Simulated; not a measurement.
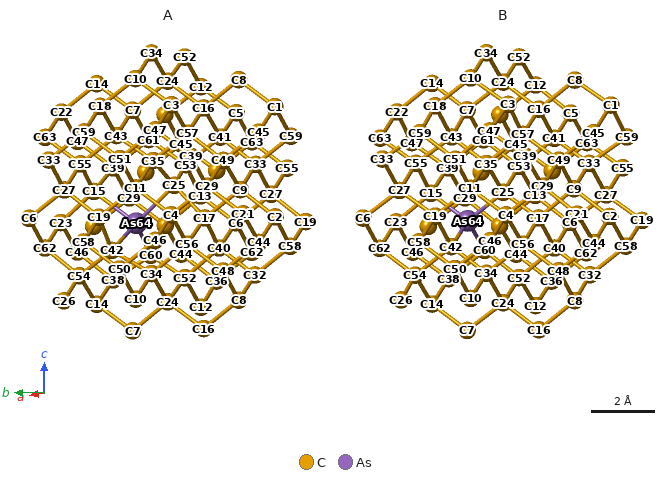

Two geometries of a defect cell of composition C$_{63}$As (cell charge −1), drawn at one scale. One is the start of a relaxation, the other its converged end. The picture is a ball-and-stick view of the atoms within 5.0 Å of the atom that moves most (axes of the cell of the calculation (origin shifted)), seen from a free direction.

The calculation used DFT, PBEsol, PAW, plane waves. Set-up: plane-wave cutoff 420 eV; k-point mesh 1 × 1 × 1; mesh shifted by (0.25, 0.25, 0.25); no spin polarisation; atoms relaxed in a fixed cell; force threshold 0.03 eV/Å; at most 80 steps.

Q: Which of the two is the end point?

A: Structure A is the relaxed one. The atoms of the start lie slightly off their symmetric places, so part of the fall in energy undoes that. Over 9 geometry steps the energy falls by 7.595 eV per cell of the calculation. Largest force component: 9.5 eV/Å at the start, 0.012 eV/Å at the end. A C atom moves most: 0.30 Å along [−2 −2 3]. By element the largest moves are C 0.30 Å, As 0.15 Å. The lattice vectors keep their values. Near-neighbour distances that change, for instance: As–C 1.542 → 1.796 Å, As–C 1.584 → 1.834 Å, C–C 1.567 → 1.476 Å, C–C 1.600 → 1.510 Å. Among the angles between lasting bonds that change: C–C–As 109.6° → 93.4°, C–C–C 109.8° → 99.9°, C–C–C 110.8° → 101.2°. The run took 32 s on 7 threads of Arm Neoverse-V2, peak memory 0.86 GiB.

Limits of the set-up: the periodic images lie only 7.1 Å apart, so the values are limited by the cell's size; the cell is charged, on a uniform background, and energies carry no finite-size correction.
